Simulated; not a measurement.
# Molecular dynamics of CH5NSi2 (part 1 of 5)

The run: molecular dynamics of CH5NSi2, SMILES N=C=[SiH][SiH3]. Method and program: RKS PBE-D4/6-31G.

It belongs to a series of runs on one base structure; here: dynamics from the start. Figures and captions count atoms from 1; the log counts them from 0 in places.

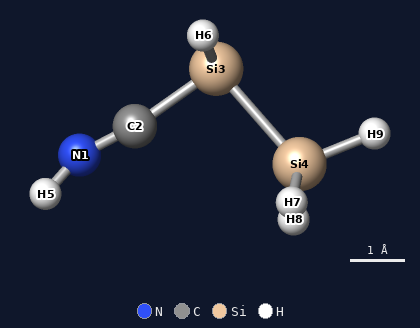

Figure 1. The starting structure (ball-and-stick view, seen at a tilt; atoms are numbered from 1 in the order of the input). Bond lengths as drawn: C–N 1.21 Å, C–Si 1.86 Å, H–N 1.01 Å, H–Si 1.52 to 1.54 Å and Si–Si 2.41 Å.

**Results in brief**

| quantity | value |
| --- | --- |
| outcome | finished |
| mean temperature over the second half | 238 K |
| trajectory | 150 steps, 150 fs |
| ensemble | nvt_langevin |
| temperature in the input | 300.0 K |
| time step | 1.0 fs |
| potential energy (last step) | −18347.1680 eV |
| mean-field energy (last step) | −18346.9694 eV |
| largest force (length of the vector) (last step) | 1.207 eV/Å |
| hardware | 1 thread of Arm Neoverse V2, 24 GiB of memory available, shared host |
| wall time | 4.9 min |
| peak memory | 0.1 GiB |

**Notes**

So short a trajectory is not equilibrated. The logged temperature at the start can lie below the typed one, since it is counted over all degrees of freedom.

**The input**
```yaml
crystal:
  periodic: [false, false, false]
  atoms:
    - { symbol: "N", position_ang: [1.68951, 1.048938, -1.717141] }
    - { symbol: C, position_ang: [0.827452, 1.024704, -0.865336] }
    - { symbol: Si, position_ang: [-0.08783, 1.245844, 0.743287] }
    - { symbol: Si, position_ang: [-0.659288, -1.076798, 1.017238] }
    - { symbol: H, position_ang: [1.884856, 0.70656, -2.65229] }
    - { symbol: H, position_ang: [-1.342675, 1.873637, 0.104143] }
    - { symbol: H, position_ang: [-1.560049, -1.676554, -0.049825] }
    - { symbol: H, position_ang: [0.611037, -1.905834, 1.069159] }
    - { symbol: H, position_ang: [-1.363014, -1.240507, 2.350766] }
basis:
  gaussian: { orbitals: "6-31G" }
hamiltonian:
  xc: pbe
  dispersion: d4
md:
  timestep: 1.0
  n_steps: 150
  ensemble: nvt_langevin
  temperature: 300.0
  initial_velocities: maxwell_boltzmann
  seed: 846835
  friction: 0.02
```

Command:
```bash
dft run input.yaml --threads 1 --pin off --max-ram 2048MiB --backend cpu --events-out ev --progress --plain --runs-dir out
```

**Output**
```
Engine: dft, aarch64-unknown-linux-gnu
Functional definition: PBE
  parameter kappa = 0.804
  parameter beta = 0.06672455060314922
  exchange = pbe_x(kappa = kappa, mu = beta*pi^2/3)
  correlation = pbe_c(beta = beta)
742 factors; integrals over basis functions are off by at most 1.8e-4 eV
mean field evaluation 1: about -18343.2089 eV, gradient 4.1e1 eV
mean field evaluation 2: about -18325.3547 eV, gradient 8.9e1 eV
mean field evaluation 4: about -18346.5718 eV, gradient 1.3e1 eV
mean field evaluation 8: about -18347.2122 eV, gradient 9.5e-2 eV
mean field evaluation 16: about -18347.2050 eV, gradient 3.4e-5 eV
mean field -18347.20499279 eV, -674.2473473027 hartree, gradient 3.4e-5 eV, S^2 0.000000; 0 other end points of the search recorded, 0 dependent functions left out
the calculation of the forces begins
reference -18347.20503022 eV, -674.2473486782 hartree; 23, 23 occupied and 31, 31 virtual orbitals, 742 factors
md step     0: t =     0.00 fs  T =   266.7 K  F+E_penalty+E_count = -18347.40803305 eV  E_kin = 0.310224 eV  (26 SCF iters)
these checks for a lower state are left out or cut short: starts, cluster_reference, orbital_swaps, neighbouring_geometries, increment
742 factors; integrals over basis functions are off by at most 1.8e-4 eV
mean field -18347.18669678 eV, -674.2466749370 hartree, gradient 6.0e-5 eV, S^2 0.000000; 0 other end points of the search recorded, 0 dependent functions left out
the calculation of the forces begins
reference -18347.18673434 eV, -674.2466763171 hartree; 23, 23 occupied and 31, 31 virtual orbitals, 742 factors
md step     1: t =     1.00 fs  T =   256.0 K  F+E_penalty+E_count = -18347.38946983 eV  E_kin = 0.297816 eV  (26 SCF iters, 3 dispersion substeps)
[... from here on the SCF iterations and repeated set-up lines of each step are left out, up to the last step ...]
md step     2: t =     2.00 fs  T =   237.9 K  F+E_penalty+E_count = -18347.34573478 eV  E_kin = 0.276772 eV  (27 SCF iters, 3 dispersion substeps)
md step     3: t =     3.00 fs  T =   203.8 K  F+E_penalty+E_count = -18347.29980851 eV  E_kin = 0.237111 eV  (27 SCF iters, 3 dispersion substeps)
md step     4: t =     4.00 fs  T =   181.5 K  F+E_penalty+E_count = -18347.26697484 eV  E_kin = 0.211117 eV  (26 SCF iters, 3 dispersion substeps)
md step     5: t =     5.00 fs  T =   139.8 K  F+E_penalty+E_count = -18347.25404909 eV  E_kin = 0.162618 eV  (27 SCF iters, 3 dispersion substeps)
md step     6: t =     6.00 fs  T =   149.0 K  F+E_penalty+E_count = -18347.26331242 eV  E_kin = 0.173347 eV  (27 SCF iters, 3 dispersion substeps)
md step     7: t =     7.00 fs  T =   156.7 K  F+E_penalty+E_count = -18347.28473711 eV  E_kin = 0.182300 eV  (25 SCF iters, 3 dispersion substeps)
md step     8: t =     8.00 fs  T =   171.6 K  F+E_penalty+E_count = -18347.30425314 eV  E_kin = 0.199586 eV  (26 SCF iters, 3 dispersion substeps)
md step     9: t =     9.00 fs  T =   147.3 K  F+E_penalty+E_count = -18347.30469077 eV  E_kin = 0.171343 eV  (25 SCF iters, 3 dispersion substeps)
md step    10: t =    10.00 fs  T =   139.5 K  F+E_penalty+E_count = -18347.28218225 eV  E_kin = 0.162312 eV  (26 SCF iters, 3 dispersion substeps)
md step    11: t =    11.00 fs  T =    90.6 K  F+E_penalty+E_count = -18347.25560362 eV  E_kin = 0.105372 eV  (26 SCF iters, 3 dispersion substeps)
md step    12: t =    12.00 fs  T =   127.9 K  F+E_penalty+E_count = -18347.24054794 eV  E_kin = 0.148826 eV  (25 SCF iters, 3 dispersion substeps)
md step    13: t =    13.00 fs  T =   132.3 K  F+E_penalty+E_count = -18347.24342891 eV  E_kin = 0.153882 eV  (26 SCF iters, 3 dispersion substeps)
md step    14: t =    14.00 fs  T =   164.1 K  F+E_penalty+E_count = -18347.26077951 eV  E_kin = 0.190854 eV  (25 SCF iters, 3 dispersion substeps)
md step    15: t =    15.00 fs  T =   221.7 K  F+E_penalty+E_count = -18347.28262451 eV  E_kin = 0.257867 eV  (24 SCF iters, 3 dispersion substeps)
md step    16: t =    16.00 fs  T =   217.2 K  F+E_penalty+E_count = -18347.30196087 eV  E_kin = 0.252625 eV  (26 SCF iters, 3 dispersion substeps)
md step    17: t =    17.00 fs  T =   240.6 K  F+E_penalty+E_count = -18347.30337909 eV  E_kin = 0.279874 eV  (27 SCF iters, 3 dispersion substeps)
md step    18: t =    18.00 fs  T =   222.6 K  F+E_penalty+E_count = -18347.27967093 eV  E_kin = 0.258938 eV  (27 SCF iters, 3 dispersion substeps)
md step    19: t =    19.00 fs  T =   184.5 K  F+E_penalty+E_count = -18347.24119570 eV  E_kin = 0.214612 eV  (27 SCF iters, 3 dispersion substeps)
md step    20: t =    20.00 fs  T =   166.6 K  F+E_penalty+E_count = -18347.20705471 eV  E_kin = 0.193837 eV  (25 SCF iters, 3 dispersion substeps)
md step    21: t =    21.00 fs  T =   186.5 K  F+E_penalty+E_count = -18347.19823854 eV  E_kin = 0.217004 eV  (26 SCF iters, 3 dispersion substeps)
md step    22: t =    22.00 fs  T =   225.1 K  F+E_penalty+E_count = -18347.21537774 eV  E_kin = 0.261881 eV  (26 SCF iters, 3 dispersion substeps)
md step    23: t =    23.00 fs  T =   255.9 K  F+E_penalty+E_count = -18347.24157863 eV  E_kin = 0.297665 eV  (25 SCF iters, 3 dispersion substeps)
md step    24: t =    24.00 fs  T =   248.7 K  F+E_penalty+E_count = -18347.26215868 eV  E_kin = 0.289355 eV  (26 SCF iters, 3 dispersion substeps)
md step    25: t =    25.00 fs  T =   251.2 K  F+E_penalty+E_count = -18347.26524629 eV  E_kin = 0.292186 eV  (25 SCF iters, 3 dispersion substeps)
md step    26: t =    26.00 fs  T =   260.9 K  F+E_penalty+E_count = -18347.23646075 eV  E_kin = 0.303517 eV  (26 SCF iters, 3 dispersion substeps)
md step    27: t =    27.00 fs  T =   216.3 K  F+E_penalty+E_count = -18347.17757716 eV  E_kin = 0.251630 eV  (25 SCF iters, 3 dispersion substeps)
md step    28: t =    28.00 fs  T =   180.0 K  F+E_penalty+E_count = -18347.11681152 eV  E_kin = 0.209459 eV  (26 SCF iters, 3 dispersion substeps)
md step    29: t =    29.00 fs  T =   188.3 K  F+E_penalty+E_count = -18347.08274978 eV  E_kin = 0.219104 eV  (25 SCF iters, 3 dispersion substeps)
md step    30: t =    30.00 fs  T =   174.5 K  F+E_penalty+E_count = -18347.08981712 eV  E_kin = 0.203031 eV  (25 SCF iters, 3 dispersion substeps)
md step    31: t =    31.00 fs  T =   208.1 K  F+E_penalty+E_count = -18347.13396337 eV  E_kin = 0.242117 eV  (25 SCF iters, 3 dispersion substeps)
md step    32: t =    32.00 fs  T =   281.2 K  F+E_penalty+E_count = -18347.18221233 eV  E_kin = 0.327090 eV  (25 SCF iters, 3 dispersion substeps)
md step    33: t =    33.00 fs  T =   285.5 K  F+E_penalty+E_count = -18347.19903532 eV  E_kin = 0.332163 eV  (24 SCF iters, 3 dispersion substeps)
md step    34: t =    34.00 fs  T =   280.8 K  F+E_penalty+E_count = -18347.17538317 eV  E_kin = 0.326633 eV  (26 SCF iters, 3 dispersion substeps)
md step    35: t =    35.00 fs  T =   228.5 K  F+E_penalty+E_count = -18347.12202470 eV  E_kin = 0.265848 eV  (26 SCF iters, 3 dispersion substeps)
md step    36: t =    36.00 fs  T =   165.2 K  F+E_penalty+E_count = -18347.06990164 eV  E_kin = 0.192238 eV  (26 SCF iters, 3 dispersion substeps)
md step    37: t =    37.00 fs  T =   176.0 K  F+E_penalty+E_count = -18347.05311781 eV  E_kin = 0.204711 eV  (26 SCF iters, 3 dispersion substeps)
md step    38: t =    38.00 fs  T =   204.3 K  F+E_penalty+E_count = -18347.07730009 eV  E_kin = 0.237670 eV  (26 SCF iters, 3 dispersion substeps)
md step    39: t =    39.00 fs  T =   218.1 K  F+E_penalty+E_count = -18347.11959084 eV  E_kin = 0.253702 eV  (26 SCF iters, 3 dispersion substeps)
md step    40: t =    40.00 fs  T =   248.9 K  F+E_penalty+E_count = -18347.16459088 eV  E_kin = 0.289547 eV  (27 SCF iters, 3 dispersion substeps)
md step    41: t =    41.00 fs  T =   290.2 K  F+E_penalty+E_count = -18347.20130020 eV  E_kin = 0.337650 eV  (26 SCF iters, 3 dispersion substeps)
md step    42: t =    42.00 fs  T =   274.0 K  F+E_penalty+E_count = -18347.19431938 eV  E_kin = 0.318734 eV  (27 SCF iters, 3 dispersion substeps)
md step    43: t =    43.00 fs  T =   222.5 K  F+E_penalty+E_count = -18347.14905291 eV  E_kin = 0.258801 eV  (29 SCF iters, 3 dispersion substeps)
md step    44: t =    44.00 fs  T =   202.2 K  F+E_penalty+E_count = -18347.10975677 eV  E_kin = 0.235217 eV  (27 SCF iters, 3 dispersion substeps)
md step    45: t =    45.00 fs  T =   174.3 K  F+E_penalty+E_count = -18347.11165562 eV  E_kin = 0.202754 eV  (27 SCF iters, 3 dispersion substeps)
md step    46: t =    46.00 fs  T =   249.2 K  F+E_penalty+E_count = -18347.16154364 eV  E_kin = 0.289853 eV  (28 SCF iters, 3 dispersion substeps)
md step    47: t =    47.00 fs  T =   266.9 K  F+E_penalty+E_count = -18347.21996533 eV  E_kin = 0.310490 eV  (28 SCF iters, 3 dispersion substeps)
md step    48: t =    48.00 fs  T =   294.7 K  F+E_penalty+E_count = -18347.25765453 eV  E_kin = 0.342876 eV  (29 SCF iters, 3 dispersion substeps)
md step    49: t =    49.00 fs  T =   300.8 K  F+E_penalty+E_count = -18347.27201883 eV  E_kin = 0.349878 eV  (27 SCF iters, 3 dispersion substeps)
md step    50: t =    50.00 fs  T =   289.2 K  F+E_penalty+E_count = -18347.24779590 eV  E_kin = 0.336485 eV  (27 SCF iters, 3 dispersion substeps)
md step    51: t =    51.00 fs  T =   244.6 K  F+E_penalty+E_count = -18347.19304702 eV  E_kin = 0.284538 eV  (27 SCF iters, 3 dispersion substeps)
md step    52: t =    52.00 fs  T =   148.4 K  F+E_penalty+E_count = -18347.14386691 eV  E_kin = 0.172597 eV  (26 SCF iters, 3 dispersion substeps)
md step    53: t =    53.00 fs  T =   113.1 K  F+E_penalty+E_count = -18347.13245822 eV  E_kin = 0.131556 eV  (27 SCF iters, 3 dispersion substeps)
md step    54: t =    54.00 fs  T =   132.4 K  F+E_penalty+E_count = -18347.15831181 eV  E_kin = 0.154082 eV  (26 SCF iters, 3 dispersion substeps)
md step    55: t =    55.00 fs  T =   159.1 K  F+E_penalty+E_count = -18347.19968510 eV  E_kin = 0.185051 eV  (25 SCF iters, 3 dispersion substeps)
md step    56: t =    56.00 fs  T =   181.6 K  F+E_penalty+E_count = -18347.23543152 eV  E_kin = 0.211273 eV  (27 SCF iters, 3 dispersion substeps)
md step    57: t =    57.00 fs  T =   218.1 K  F+E_penalty+E_count = -18347.25638366 eV  E_kin = 0.253749 eV  (27 SCF iters, 3 dispersion substeps)
md step    58: t =    58.00 fs  T =   219.0 K  F+E_penalty+E_count = -18347.25140570 eV  E_kin = 0.254783 eV  (27 SCF iters, 3 dispersion substeps)
md step    59: t =    59.00 fs  T =   200.8 K  F+E_penalty+E_count = -18347.19810962 eV  E_kin = 0.233558 eV  (26 SCF iters, 3 dispersion substeps)
md step    60: t =    60.00 fs  T =   126.0 K  F+E_penalty+E_count = -18347.11092663 eV  E_kin = 0.146552 eV  (26 SCF iters, 3 dispersion substeps)
md step    61: t =    61.00 fs  T =   125.4 K  F+E_penalty+E_count = -18347.05856208 eV  E_kin = 0.145874 eV  (27 SCF iters, 3 dispersion substeps)
md step    62: t =    62.00 fs  T =   158.8 K  F+E_penalty+E_count = -18347.08208278 eV  E_kin = 0.184688 eV  (25 SCF iters, 3 dispersion substeps)
md step    63: t =    63.00 fs  T =   221.0 K  F+E_penalty+E_count = -18347.15906892 eV  E_kin = 0.257070 eV  (27 SCF iters, 3 dispersion substeps)
md step    64: t =    64.00 fs  T =   251.2 K  F+E_penalty+E_count = -18347.22065429 eV  E_kin = 0.292257 eV  (26 SCF iters, 3 dispersion substeps)
md step    65: t =    65.00 fs  T =   322.7 K  F+E_penalty+E_count = -18347.25873168 eV  E_kin = 0.375446 eV  (27 SCF iters, 3 dispersion substeps)
md step    66: t =    66.00 fs  T =   354.4 K  F+E_penalty+E_count = -18347.25992493 eV  E_kin = 0.412322 eV  (25 SCF iters, 3 dispersion substeps)
md step    67: t =    67.00 fs  T =   256.0 K  F+E_penalty+E_count = -18347.20113435 eV  E_kin = 0.297863 eV  (25 SCF iters, 3 dispersion substeps)
md step    68: t =    68.00 fs  T =   189.5 K  F+E_penalty+E_count = -18347.11266160 eV  E_kin = 0.220494 eV  (25 SCF iters, 3 dispersion substeps)
md step    69: t =    69.00 fs  T =   163.6 K  F+E_penalty+E_count = -18347.04377704 eV  E_kin = 0.190280 eV  (26 SCF iters, 3 dispersion substeps)
md step    70: t =    70.00 fs  T =   160.3 K  F+E_penalty+E_count = -18347.04159776 eV  E_kin = 0.186485 eV  (26 SCF iters, 3 dispersion substeps)
md step    71: t =    71.00 fs  T =   200.8 K  F+E_penalty+E_count = -18347.10066037 eV  E_kin = 0.233607 eV  (26 SCF iters, 3 dispersion substeps)
md step    72: t =    72.00 fs  T =   278.0 K  F+E_penalty+E_count = -18347.17315821 eV  E_kin = 0.323429 eV  (27 SCF iters, 3 dispersion substeps)
md step    73: t =    73.00 fs  T =   304.5 K  F+E_penalty+E_count = -18347.21310142 eV  E_kin = 0.354219 eV  (25 SCF iters, 3 dispersion substeps)
md step    74: t =    74.00 fs  T =   328.0 K  F+E_penalty+E_count = -18347.21887877 eV  E_kin = 0.381543 eV  (25 SCF iters, 3 dispersion substeps)
md step    75: t =    75.00 fs  T =   328.2 K  F+E_penalty+E_count = -18347.19589140 eV  E_kin = 0.381775 eV  (25 SCF iters, 3 dispersion substeps)
md step    76: t =    76.00 fs  T =   312.5 K  F+E_penalty+E_count = -18347.11706802 eV  E_kin = 0.363521 eV  (25 SCF iters, 3 dispersion substeps)
md step    77: t =    77.00 fs  T =   224.1 K  F+E_penalty+E_count = -18347.00205285 eV  E_kin = 0.260667 eV  (26 SCF iters, 3 dispersion substeps)
md step    78: t =    78.00 fs  T =   174.5 K  F+E_penalty+E_count = -18346.93456910 eV  E_kin = 0.202995 eV  (25 SCF iters, 3 dispersion substeps)
md step    79: t =    79.00 fs  T =   191.3 K  F+E_penalty+E_count = -18346.98320759 eV  E_kin = 0.222598 eV  (26 SCF iters, 3 dispersion substeps)
md step    80: t =    80.00 fs  T =   271.7 K  F+E_penalty+E_count = -18347.12069106 eV  E_kin = 0.316071 eV  (27 SCF iters, 3 dispersion substeps)
md step    81: t =    81.00 fs  T =   373.1 K  F+E_penalty+E_count = -18347.24465843 eV  E_kin = 0.433995 eV  (27 SCF iters, 3 dispersion substeps)
md step    82: t =    82.00 fs  T =   419.6 K  F+E_penalty+E_count = -18347.26592495 eV  E_kin = 0.488081 eV  (26 SCF iters, 3 dispersion substeps)
md step    83: t =    83.00 fs  T =   370.4 K  F+E_penalty+E_count = -18347.20305692 eV  E_kin = 0.430863 eV  (25 SCF iters, 3 dispersion substeps)
md step    84: t =    84.00 fs  T =   316.2 K  F+E_penalty+E_count = -18347.14585593 eV  E_kin = 0.367897 eV  (27 SCF iters, 3 dispersion substeps)
md step    85: t =    85.00 fs  T =   264.5 K  F+E_penalty+E_count = -18347.09744013 eV  E_kin = 0.307749 eV  (27 SCF iters, 3 dispersion substeps)
md step    86: t =    86.00 fs  T =   232.4 K  F+E_penalty+E_count = -18347.06350180 eV  E_kin = 0.270367 eV  (26 SCF iters, 3 dispersion substeps)
md step    87: t =    87.00 fs  T =   242.1 K  F+E_penalty+E_count = -18347.06476434 eV  E_kin = 0.281690 eV  (26 SCF iters, 3 dispersion substeps)
md step    88: t =    88.00 fs  T =   306.7 K  F+E_penalty+E_count = -18347.10376970 eV  E_kin = 0.356814 eV  (25 SCF iters, 3 dispersion substeps)
md step    89: t =    89.00 fs  T =   355.2 K  F+E_penalty+E_count = -18347.16858898 eV  E_kin = 0.413246 eV  (25 SCF iters, 3 dispersion substeps)
md step    90: t =    90.00 fs  T =   380.1 K  F+E_penalty+E_count = -18347.21042902 eV  E_kin = 0.442170 eV  (25 SCF iters, 3 dispersion substeps)
md step    91: t =    91.00 fs  T =   345.7 K  F+E_penalty+E_count = -18347.19222583 eV  E_kin = 0.402151 eV  (25 SCF iters, 3 dispersion substeps)
md step    92: t =    92.00 fs  T =   234.1 K  F+E_penalty+E_count = -18347.12992486 eV  E_kin = 0.272350 eV  (25 SCF iters, 3 dispersion substeps)
md step    93: t =    93.00 fs  T =   190.1 K  F+E_penalty+E_count = -18347.08624059 eV  E_kin = 0.221199 eV  (25 SCF iters, 3 dispersion substeps)
md step    94: t =    94.00 fs  T =   186.0 K  F+E_penalty+E_count = -18347.09220597 eV  E_kin = 0.216389 eV  (25 SCF iters, 3 dispersion substeps)
md step    95: t =    95.00 fs  T =   244.9 K  F+E_penalty+E_count = -18347.13382330 eV  E_kin = 0.284882 eV  (25 SCF iters, 3 dispersion substeps)
md step    96: t =    96.00 fs  T =   278.2 K  F+E_penalty+E_count = -18347.17709658 eV  E_kin = 0.323686 eV  (26 SCF iters, 3 dispersion substeps)
md step    97: t =    97.00 fs  T =   315.2 K  F+E_penalty+E_count = -18347.21818370 eV  E_kin = 0.366715 eV  (25 SCF iters, 3 dispersion substeps)
md step    98: t =    98.00 fs  T =   340.5 K  F+E_penalty+E_count = -18347.24933510 eV  E_kin = 0.396171 eV  (25 SCF iters, 3 dispersion substeps)
md step    99: t =    99.00 fs  T =   355.1 K  F+E_penalty+E_count = -18347.25099749 eV  E_kin = 0.413068 eV  (25 SCF iters, 3 dispersion substeps)
md step   100: t =   100.00 fs  T =   298.8 K  F+E_penalty+E_count = -18347.21634440 eV  E_kin = 0.347576 eV  (25 SCF iters, 3 dispersion substeps)
md step   101: t =   101.00 fs  T =   252.3 K  F+E_penalty+E_count = -18347.17681889 eV  E_kin = 0.293473 eV  (25 SCF iters, 3 dispersion substeps)
md step   102: t =   102.00 fs  T =   223.6 K  F+E_penalty+E_count = -18347.16267494 eV  E_kin = 0.260089 eV  (25 SCF iters, 3 dispersion substeps)
```
